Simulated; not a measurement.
# GeS (SMILES [S+]#[Ge-]): levels of theory compared

Wanted: a comparison of 3 runs (HF/STO-3G, BHLYP/STO-3G, r2SCAN0/STO-3G) of GeS. 

Program for the calculation: unnamed code.

58 further runs of the same task are left out: 29 that didn't finish, 29 set aside as unsound or not needed.

**1. Starting point**

GeS has 2 atoms, charge 0, and is taken as a singlet. SMILES: `[S+]#[Ge-]`. The Ge2–S1 distance was set to 3.018 Å, away from the relaxed value.

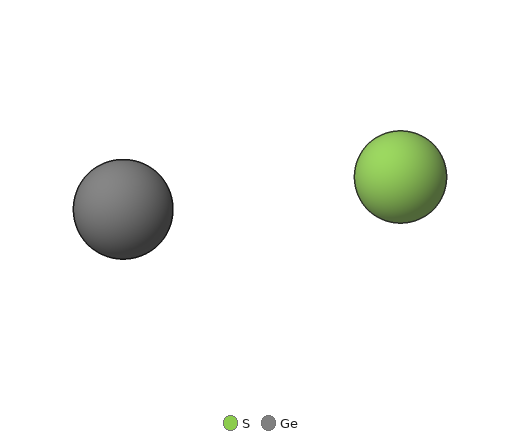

Viewed from a chosen angle; sulfur green, germanium grey.

**2. A single-point energy at HF/STO-3G (run 1)**

File input.yaml:

```yaml
crystal:
  periodic: [false, false, false]
  atoms:
    - {symbol: S, position_ang: [0.000000, 0.000000, -1.006014]}
    - {symbol: Ge, position_ang: [0.000000, 0.000000, 2.012086]}
basis:
  gaussian:
    orbitals: STO-3G
hamiltonian:
  xc: hf
accuracy: high
```

Started as:

```sh
$ dft run input.yaml --threads 1 --pin off --max-ram 2610MiB --events-out events.jsonl --progress --plain --runs-dir runs
```

Standard output:

```text
Warning: RAYON_NUM_THREADS=1 ignored (pool sized by the plan → 1); use --threads N
Functional definition: HF
  name "HF"
  exchange = exact_x
  correlation = 0
344 factors; integrals over basis functions are off by at most 4.8e-9 eV
mean field evaluation 1: about -66506.1793 eV, gradient 2.9e1 eV
mean field evaluation 2: about -66506.2015 eV, gradient 2.9e1 eV
mean field evaluation 4: about -66511.8809 eV, gradient 3.0e1 eV
mean field evaluation 8: about -66511.8811 eV, gradient 3.0e1 eV
mean field evaluation 16: about -66522.3172 eV, gradient 1.6e-4 eV
mean field evaluation 32: about -66520.7246 eV, gradient 5.3e0 eV
mean field evaluation 64: about -66521.4292 eV, gradient 1.1e-4 eV
mean field evaluation 96: about -66521.6303 eV, gradient 8.3e0 eV
mean field -66522.31721635 eV, -2444.6500672546 hartree, gradient 7.4e-9 eV, S^2 0.000000; 4 other end points of the search recorded, 0 dependent functions left out
reference -66522.31721635 eV, -2444.6500672546 hartree; 24, 24 occupied and 3, 3 virtual orbitals, 344 factors
Total energy: -66522.31721635 eV, -2444.6500672546 hartree
```

It took 0.34 s on 1 thread of Arm Neoverse V1, shared host.

**3. A single-point energy at BHLYP/STO-3G (run 2)**

File molecule.yaml:

```yaml
crystal:
  periodic: [false, false, false]
  atoms:
    - {symbol: S, position_ang: [0.000000, 0.000000, -1.006014]}
    - {symbol: Ge, position_ang: [0.000000, 0.000000, 2.012086]}
basis:
  gaussian:
    orbitals: STO-3G
hamiltonian:
  xc: {name: BHLYP}
accuracy: high
```

Started as:

```sh
$ dft run molecule.yaml --threads 1 --pin off --max-ram 2610MiB --events-out events.jsonl --progress --plain --runs-dir runs
```

Standard output:

```text
Warning: RAYON_NUM_THREADS=1 ignored (pool sized by the plan → 1); use --threads N
Functional definition: BHLYP
  name "BHLYP"
  parameter a = 0.5
  exchange = (1 - a)*b88_x + a*exact_x
  correlation = lyp_c
344 factors; integrals over basis functions are off by at most 4.8e-9 eV
mean field evaluation 1: about -66560.1232 eV, gradient 3.3e1 eV
mean field evaluation 2: about -66454.4637 eV, gradient 5.3e1 eV
mean field evaluation 4: about -66555.5375 eV, gradient 2.9e1 eV
mean field evaluation 8: about -66575.5154 eV, gradient 7.1e-1 eV
mean field evaluation 16: about -66575.5148 eV, gradient 6.7e-9 eV
mean field -66575.51479187 eV, -2446.6050420964 hartree, gradient 6.3e-9 eV, S^2 0.000000; 2 other end points of the search recorded, 0 dependent functions left out
reference -66575.51480956 eV, -2446.6050427466 hartree; 24, 24 occupied and 3, 3 virtual orbitals, 344 factors
Total energy: -66575.51480956 eV, -2446.6050427466 hartree
```

Wall time 1.2 s (1 thread of Arm Neoverse V1, shared host).

**4. The energy at r2SCAN0/STO-3G (run 3)**

File input.yaml:

```yaml
crystal:
  periodic: [false, false, false]
  atoms:
    - symbol: S
      position_ang: [0.000000, 0.000000, -1.006014]
    - symbol: Ge
      position_ang: [0.000000, 0.000000, 2.012086]
basis:
  gaussian:
    orbitals: STO-3G
hamiltonian:
  xc: {name: r2SCAN0}
accuracy: high
```

Started as:

```sh
$ dft run input.yaml --threads 1 --pin off --max-ram 2610MiB --events-out events.jsonl --progress --plain --runs-dir runs
```

Standard output:

```text
Warning: RAYON_NUM_THREADS=1 ignored (pool sized by the plan → 1); use --threads N
Functional definition: r2SCAN0
  name "r2SCAN0"
  parameter a = 0.25
  parameter k0 = 0.174
  parameter k1 = 0.065
  parameter a1 = 4.9479
  exchange = (1 - a)*r2scan_x(k0 = k0, k1 = k1, a1 = a1) + a*exact_x
  correlation = r2scan_c
344 factors; integrals over basis functions are off by at most 4.8e-9 eV
mean field evaluation 1: about -66561.5748 eV, gradient 3.4e1 eV
mean field evaluation 2: about -66453.0734 eV, gradient 4.9e1 eV
mean field evaluation 4: about -66554.8863 eV, gradient 2.9e1 eV
mean field evaluation 8: about -66576.5978 eV, gradient 6.3e-2 eV
mean field evaluation 16: about -66562.2783 eV, gradient 7.0e1 eV
mean field -66576.57391534 eV, -2446.6439641663 hartree, gradient 3.0e-8 eV, S^2 0.000000; 3 other end points of the search recorded, 0 dependent functions left out
reference -66576.57391559 eV, -2446.6439641754 hartree; 24, 24 occupied and 3, 3 virtual orbitals, 344 factors
Total energy: -66576.57391559 eV, -2446.6439641754 hartree
```

Wall time 3.6 s (1 thread of Arm Neoverse V1, shared host); peak memory 0.12 GiB.

**5. All runs side by side**

```csv
run,level,energy (Eh),wall time
1,HF/STO-3G,-2444.650067,0.34 s
2,BHLYP/STO-3G,-2446.605043,1.2 s
3,r2SCAN0/STO-3G,-2446.643964,3.6 s
```

**6. What came out**

```
           quantity           value
run 3: total energy  -2446.64396 Eh
```

**Reading.** Totals of different functionals can't be ranked against each other. In runs 1, 2, 3 the basis is minimal, so the values are rough. All runs together took 5.2 s, the longest 3.6 s.
